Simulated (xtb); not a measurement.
Property calculation of C₂H₈GeN₂

The run: property calculation of C₂H₈GeN₂. Method and program: GFN2-xTB, ALPB solvent water (xtb 6.7.1 later snapshot).

The geometry was optimised with GFN2-xTB.

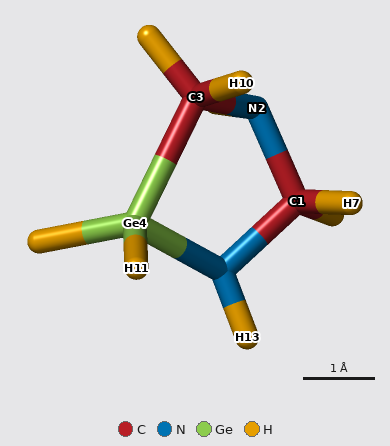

**Figure 1.** The input geometry (stick view, seen at a tilt; atoms are numbered from 1 in the order of the input). Sticks mark near contacts.

## Input (coord)
```
$coord
     -1.388929804339      2.099618005288      0.140841288068  c
     -0.149723000854      1.116261221816      2.351140552476  n
      1.975330718071     -0.434599214141      1.578034697630  c
      0.750353552305     -2.220995114273     -1.527994749850  ge
     -1.891937104192      0.010374596424     -1.619381905237  n
     -3.171829711139      2.987279057808      0.694757809719  h
     -0.158302357460      3.554385867809     -0.687387877833  h
     -1.407165661441      0.011243870442      3.292299751584  h
      2.587601982450     -1.626657350817      3.136831983311  h
      3.542178237044      0.816645144757      1.070454260556  h
      2.434326296482     -2.178117228505     -3.847066649991  h
     -0.415664158373     -4.811658453045     -1.302304758786  h
     -2.667669678350      0.610627202650     -3.252086379652  h
$end
```

## File .CHRG
```
0
```

## File .UHF
```
0
```

Command:
```bash
xtb coord --etemp 7000 --dipole --norestart --gfn 2 --alpb water --fod > coord.out 2> xtb.err
```

## Log
```
* xtb version 6.7.1
   ID    Z sym.   atoms
    1    6 c      1, 3
    2    7 n      2, 5
    3   32 ge     4
    4    1 h      6-13

           -------------------------------------------------
          |                Calculation Setup                |
           -------------------------------------------------

          program call               : xtb coord --etemp 7000 --dipole --norestart --gfn 2 --alpb water --fod
          coordinate file            : coord
          omp threads                :                     1

           -------------------------------------------------
          |                 G F N 2 - x T B                 |
           -------------------------------------------------

      * Hamiltonian:
        H0-scaling (s, p, d)           1.850000    2.230000    2.230000
        zeta-weighting                 0.500000
      * Dispersion:
        s8                             2.700000
        a1                             0.520000
        a2                             5.000000
        s9                             5.000000
      * Repulsion:
        kExp                           1.500000    1.000000
        rExp                           1.000000
      * Coulomb:
        alpha                          2.000000
        third order                    shell-resolved
        anisotropic                    true
        a3                             3.000000
        a5                             4.000000
        cn-shift                       1.200000
        cn-exp                         4.000000
        max-rad                        5.000000

      * Solvation model:               ALPB
        Solvent                        water
        Parameter file                 internal GFN2-xTB/ALPB
        Dielectric constant                8.0200E+01
        Reference state                gsolv [1 M gas/solution]
        Free energy shift                  1.0808E-03 Eh       6.7819E-01 kcal/mol
        Temperature                        2.9815E+02 K
        Density                            1.0000E+00 kg/L
        Solvent mass                       1.8000E+01 g/mol
        Interaction kernel             P16
        Born radius scaling (c1)           1.4744E+00
        Born radii integrator          GBOBC
        Born offset                        0.0000E+00 a0       0.0000E+00 AA
        H-bond correction              true
        Ion screening                  false
        Surface tension                    1.0000E-05 Eh       1.5569E+01 dyn/cm
        Grid points                               230 per atom

          ...................................................
          :                      SETUP                      :
          :.................................................:
          :  # basis functions                  34          :
          :  # atomic orbitals                  33          :
          :  # shells                           19          :
          :  # electrons                        30          :
          :  max. iterations                   250          :
          :  Hamiltonian                  GFN2-xTB          :
          :  restarted?                      false          :
          :  GBSA solvation                   true          :
          :  PC potential                    false          :
          :  electronic temp.         7000.0000000     K    :
          :  accuracy                    1.0000000          :
          :  -> integral cutoff          0.2500000E+02      :
          :  -> integral neglect         0.1000000E-07      :
          :  -> SCF convergence          0.1000000E-05 Eh   :
          :  -> wf. convergence          0.1000000E-03 e    :
          :  Broyden damping             0.4000000          :
          :  net charge                          0          :
          :  unpaired electrons                  0          :
          ...................................................

 iter      E             dE          RMSdq      gap      omega  full diag
   1    -16.0755049 -0.160755E+02  0.411E+00    4.53       0.0  T
   2    -16.0253709  0.501340E-01  0.668E+00    7.24       1.0  T
   3    -16.2218741 -0.196503E+00  0.421E+00    6.43       1.0  T
   4    -16.2569885 -0.351144E-01  0.196E+00    6.07       1.0  T
   5    -16.2729876 -0.159991E-01  0.209E-01    5.80       1.0  T
   6    -16.2730988 -0.111151E-03  0.126E-01    5.77       1.0  T
   7    -16.2730966  0.221339E-05  0.585E-02    5.79       1.0  T
   8    -16.2731023 -0.570653E-05  0.241E-02    5.79       1.1  T
   9    -16.2731031 -0.830088E-06  0.124E-02    5.78       2.2  T
  10    -16.2731031 -0.324467E-07  0.178E-03    5.78      15.5  T
  11    -16.2731032 -0.142366E-07  0.798E-04    5.78      34.7  T
  12    -16.2731032 -0.126630E-08  0.200E-04    5.78     138.6  T

   *** convergence criteria satisfied after 12 iterations ***

         #    Occupation            Energy/Eh            Energy/eV
      -------------------------------------------------------------
         1        2.0000           -0.6553878             -17.8340
       ...           ...                  ...                  ...
         9        1.9999           -0.4750498             -12.9268
        10        1.9999           -0.4637592             -12.6195
        11        1.9997           -0.4514508             -12.2846
        12        1.9996           -0.4416842             -12.0188
        13        1.9994           -0.4344373             -11.8216
        14        1.9894           -0.3689053             -10.0384
        15        1.9876           -0.3653716              -9.9423 (HOMO)
        16        0.0217           -0.1527846              -4.1575 (LUMO)
        17        0.0016           -0.0949201              -2.5829
        18        0.0007           -0.0778339              -2.1180
        19        0.0004           -0.0619224              -1.6850
        20        0.0000            0.0284619               0.7745
       ...           ...                  ...                  ...
        33                          1.1975271              32.5864
      -------------------------------------------------------------
                  HL-Gap            0.2125869 Eh            5.7848 eV
             Fermi-level           -0.2528042 Eh           -6.8792 eV

 SCC (total)                   0 d,  0 h,  0 min,  0.009 sec
 SCC setup                      ...        0 min,  0.000 sec (  3.438%)
 Dispersion                     ...        0 min,  0.000 sec (  0.672%)
 classical contributions        ...        0 min,  0.000 sec (  0.146%)
 integral evaluation            ...        0 min,  0.001 sec ( 11.971%)
 iterations                     ...        0 min,  0.005 sec ( 54.714%)
 molecular gradient             ...        0 min,  0.003 sec ( 28.020%)
 printout                       ...        0 min,  0.000 sec (  0.872%)

         :::::::::::::::::::::::::::::::::::::::::::::::::::::
         ::                     SUMMARY                     ::
         :::::::::::::::::::::::::::::::::::::::::::::::::::::
         :: total energy             -16.114541034431 Eh    ::
         :: w/o Gsasa/hb/shift       -16.110827421865 Eh    ::
         :: gradient norm              0.006014111423 Eh/a0 ::
         :: HOMO-LUMO gap              5.784784277726 eV    ::
         ::.................................................::
         :: SCC energy               -16.273092352763 Eh    ::
         :: -> isotropic ES            0.020382276588 Eh    ::
         :: -> anisotropic ES          0.002424539283 Eh    ::
         :: -> anisotropic XC          0.012052135828 Eh    ::
         :: -> dispersion             -0.008141703735 Eh    ::
         :: -> Gsolv                  -0.005182598740 Eh    ::
         ::    -> Gelec               -0.001468986175 Eh    ::
         ::    -> Gsasa               -0.002588540722 Eh    ::
         ::    -> Ghb                 -0.002205831541 Eh    ::
         ::    -> Gshift               0.001080759698 Eh    ::
         :: repulsion energy           0.158551318332 Eh    ::
         :: add. restraining           0.000000000000 Eh    ::
         :: total charge              -0.000000000000 e     ::
         :::::::::::::::::::::::::::::::::::::::::::::::::::::

           -------------------------------------------------
          |                Property Printout                |
           -------------------------------------------------

    * Orbital Energies and Occupations

         #    Occupation            Energy/Eh            Energy/eV
      -------------------------------------------------------------
         1        2.0000           -0.6553878             -17.8340
       ...           ...                  ...                  ...
         3        2.0000           -0.6160683             -16.7641
         4        2.0000           -0.5800700             -15.7845
         5        2.0000           -0.5639977             -15.3472
         6        2.0000           -0.5390964             -14.6696
         7        2.0000           -0.5237913             -14.2531
         8        2.0000           -0.5022676             -13.6674
         9        1.9999           -0.4750498             -12.9268
        10        1.9999           -0.4637592             -12.6195
        11        1.9997           -0.4514508             -12.2846
        12        1.9996           -0.4416842             -12.0188
        13        1.9994           -0.4344373             -11.8216
        14        1.9894           -0.3689053             -10.0384
        15        1.9876           -0.3653716              -9.9423 (HOMO)
        16        0.0217           -0.1527846              -4.1575 (LUMO)
        17        0.0016           -0.0949201              -2.5829
        18        0.0007           -0.0778339              -2.1180
        19        0.0004           -0.0619224              -1.6850
        20        0.0000            0.0284619               0.7745
        21        0.0000            0.0698726               1.9013
        22        0.0000            0.0905765               2.4647
        23        0.0000            0.1139697               3.1013
        24                          0.1395809               3.7982
        25                          0.1659467               4.5156
        26                          0.1881091               5.1187
       ...                                ...                  ...
        33                          1.1975271              32.5864
      -------------------------------------------------------------
                  HL-Gap            0.2125869 Eh            5.7848 eV
             Fermi-level           -0.2528042 Eh           -6.8792 eV

     #   Z          covCN         q      C6AA      α(0)
     1   6          3.820     0.095    19.001     6.203
     2   7          2.730    -0.284    27.315     7.762
     3   6          3.665    -0.033    21.440     6.640
     4  32          3.763     0.162   168.406    23.293
     5   7          2.602    -0.357    29.212     8.027
     6   1          0.924     0.026     2.644     2.543
     7   1          0.923     0.008     2.931     2.677
     8   1          0.860     0.172     1.263     1.760
     9   1          0.925     0.043     2.408     2.427
    10   1          0.924     0.041     2.429     2.437
    11   1          0.934    -0.021     3.455     2.906
    12   1          0.936    -0.016     3.354     2.863
    13   1          0.860     0.165     1.301     1.787

 Mol. C6AA /au·bohr⁶  :       2006.226396
 Mol. C8AA /au·bohr⁸  :      69958.808421
 Mol. α(0) /au        :         71.327167

NFOD :     0.0489

 Loewdin FODpop      n(s)   n(p)   n(d)
     1      0.0010   0.000  0.001  0.000
     2      0.0082   0.001  0.007  0.000
     3      0.0052   0.001  0.004  0.000
     4      0.0203   0.001  0.012  0.008
     5      0.0098   0.001  0.009  0.000
     6      0.0004   0.000  0.000  0.000
     7      0.0008   0.001  0.000  0.000
     8      0.0002   0.000  0.000  0.000
     9      0.0001   0.000  0.000  0.000
    10      0.0004   0.000  0.000  0.000
    11      0.0013   0.001  0.000  0.000
    12      0.0011   0.001  0.000  0.000
    13      0.0001   0.000  0.000  0.000

Wiberg/Mayer (AO) data.
largest (>0.10) Wiberg bond orders for each atom

 ---------------------------------------------------------------------------
     #   Z sym  total        # sym  WBO       # sym  WBO       # sym  WBO
 ---------------------------------------------------------------------------
     1   6      3.980 --     2      1.037     5      0.991     7      0.973
                             6      0.972
     2   7      3.098 --     1      1.037     3      1.031     8      0.948
     3   6      3.964 --     2      1.031     9      0.970    10      0.961
                             4      0.833
     4  32      3.615 --     5      1.070     3      0.833    12      0.824
                            11      0.817
     5   7      3.180 --     4      1.070     1      0.991    13      0.944
     6   1      0.998 --     1      0.972
     7   1      0.998 --     1      0.973
     8   1      0.970 --     2      0.948
     9   1      0.998 --     3      0.970
    10   1      0.998 --     3      0.961
    11   1      0.996 --     4      0.817
    12   1      0.997 --     4      0.824
    13   1      0.972 --     5      0.944
 ---------------------------------------------------------------------------

Topologies differ in total number of bonds
Writing topology from bond orders to xtbtopo.mol

molecular dipole:
                 x           y           z       tot (Debye)
 q only:        0.088      -0.170      -0.052
   full:        0.017       0.072      -0.132       0.384
molecular quadrupole (traceless):
                xx          xy          yy          xz          yz          zz
 q only:        0.091      -1.450      -0.523      -0.031      -1.335       0.432
  q+dip:        1.199      -0.535      -1.943      -0.527      -4.912       0.744
   full:        0.551      -1.577      -1.542       0.217      -4.288       0.991

 cube_pthr     :   0.050
 cube_step     :   0.400
 cube_boundoffset     :   3.000
 non-zero P (%):   0.000   nmat:       0
 Grid Boundaries (x y z) :
   6.5421782370440003        6.5543858678089997        6.2922997515840002
  -6.1718297111389999       -7.8116584530450002       -6.8470666499909996
 Total # of points       38016
 writing fod.cub
 N    (numint) :  0.000
cpu  time for cube

           -------------------------------------------------
          | TOTAL ENERGY              -16.114541034431 Eh   |
          | GRADIENT NORM               0.006014111423 Eh/α |
          | HOMO-LUMO GAP               5.784784277726 eV   |
           -------------------------------------------------

------------------------------------------------------------------------
------------------------------------------------------------------------
 total:
 *  cpu-time:     0 d,  0 h,  0 min,  0.052 sec
 * ratio c/w:     1.000 speedup
 SCF:
 *  cpu-time:     0 d,  0 h,  0 min,  0.009 sec
 * ratio c/w:     1.000 speedup
```

## File fod
```
0.00095721
    0.00815724
    0.00523369
    0.02025512
    0.00983498
    0.00042024
    0.00083007
    0.00019438
    0.00009369
    0.00038584
    0.00129506
    0.00113971
    0.00009535
```

## Key numbers

```tsv
quantity	value
outcome	converged
electrons treated	30
total energy	−16.114541 hartree
dispersion energy	−0.008142 hartree
solvation energy	−0.005183 hartree
basis functions	34
HOMO	−9.94 eV
LUMO	−4.16 eV
dipole moment	0.39 D
hardware	1 thread of Arm Neoverse N1, 16 GiB of memory available, shared host
peak memory	0.078 GiB
```

## Notes

Settings chosen away from the usual ones: method = gfn2-xtb; task = fod; x = {"etemp": 7000}; geo = {"prev": 1}; partner = base; sm = ALPB; solvent = water. These settings are looser than, or depart from, a standard set-up, so the numbers are not reference values for this system.
